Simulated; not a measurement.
CH$_{4}$B$_{2}$O$_{2}$

```yaml
atoms:
  - { symbol: B, position_ang: [1.8964, -0.1769, -1.0917] }
  - { symbol: O, position_ang: [0.8334, 0.1485, -0.3368] }
  - { symbol: B, position_ang: [-0.3860, 0.2562, 0.1830] }
  - { symbol: C, position_ang: [-1.5649, -0.1123, 1.0618] }
  - { symbol: O, position_ang: [-1.4206, 1.0954, 0.1409] }
  - { symbol: H, position_ang: [2.9844, 0.2101, -0.7415] }
  - { symbol: H, position_ang: [1.7314, -0.8418, -2.0870] }
  - { symbol: H, position_ang: [-1.6288, 0.1719, 2.1193] }
  - { symbol: H, position_ang: [-2.3568, -0.7974, 0.7349] }
```

Theory: RKS B3LYP/def2-SVP.

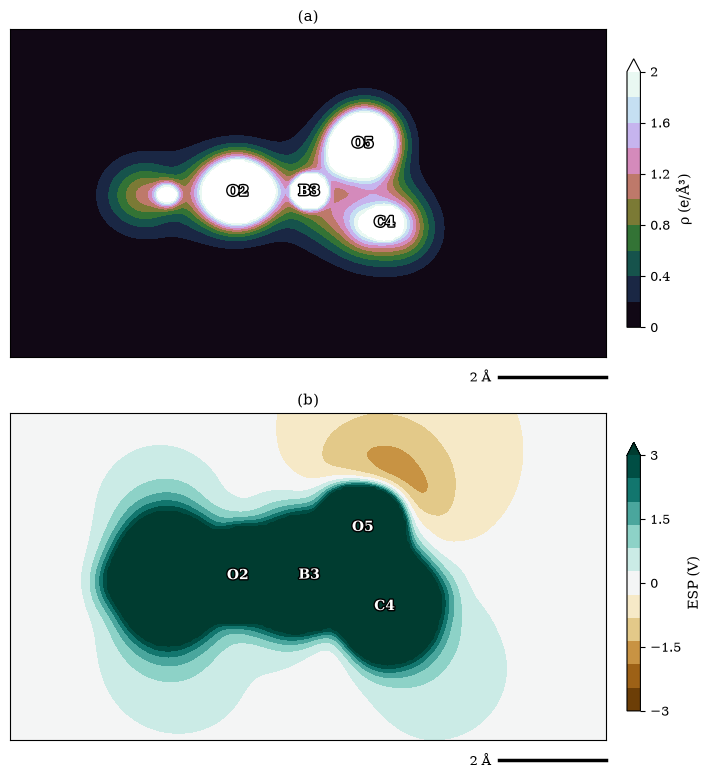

Figure 1. (a) electron density; (b) molecular electrostatic potential on the plane of atoms C4, B3 and O5.

Interpret the plot.

- Atoms in the plane: O, B and C.
- B–O (1.33 Å): ρ is about 2.2 e/Å³ halfway.
- C–B (1.52 Å): ρ at the midpoint is about 1.4 e/Å³.
- C–O (1.53 Å): ρ is about 1.6 e/Å³ halfway, with its minimum of 1.4 e/Å³ about 0.6 Å from C.
- In this plane, outside the dense part of the molecule, the potential is most negative (−1.6 V) near O5.

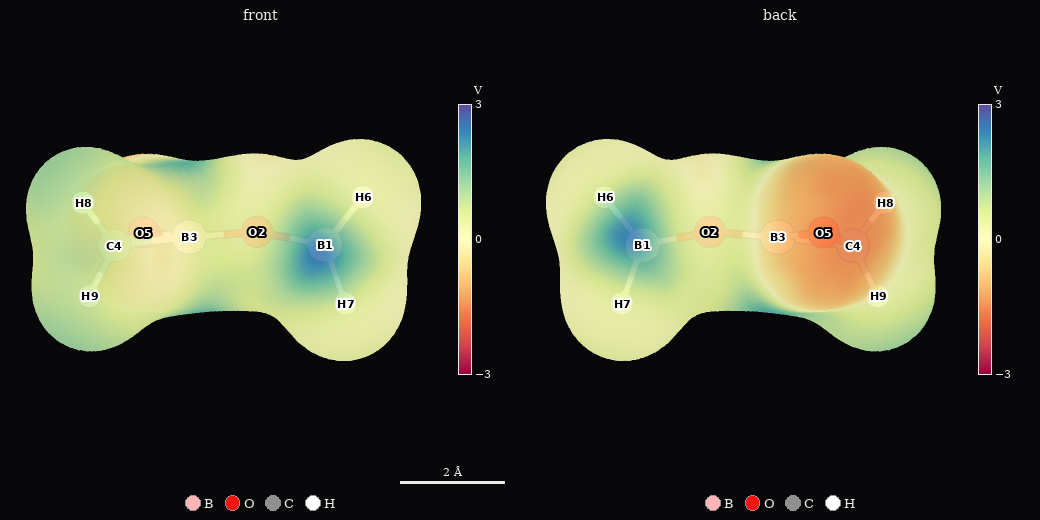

Figure 2. The electrostatic potential painted on the density surface at 0.004 e/bohr³, seen from the front and from behind; red is negative and blue positive.

Where is the surface potential most negative and most positive?

The most negative region (about −1.5 V) lies over O5, the most positive (about +2.3 V) over B1. O5 is a likely acceptor of a hydrogen bond.

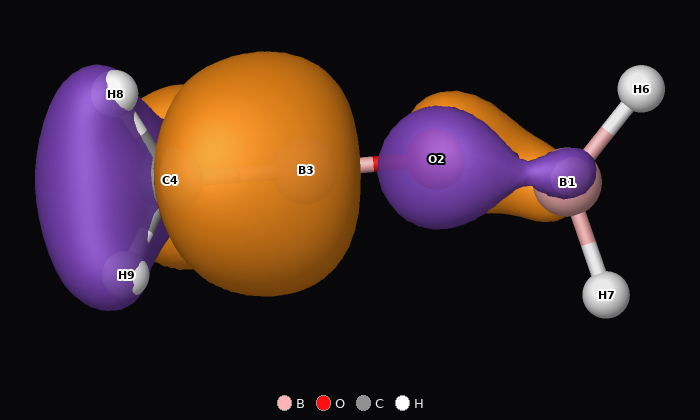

Figure 3. The HOMO at ±0.1 Å⁻³ᐟ² (orange and purple are the two phases), seen across its widest extent.

What is the character of this orbital?

It lies mainly on C4 (about 35 %), O5 (about 30 %), B3 (about 20 %) and O2 (about 10 %). Its energy is −7.93 eV.

The B3LYP/def2-SVP relaxation behind this (9 atoms in its input) needed 23 s on 2 threads of Intel Xeon 6975P-C (Granite Rapids), with a peak memory of 0.19 GiB. The command was `dft run input.yaml --threads 2 --pin off --max-ram 3072MiB --backend cpu --events-out ev --progress --plain --runs-dir out`. The host was shared, so the time is rough. The program was a development build.
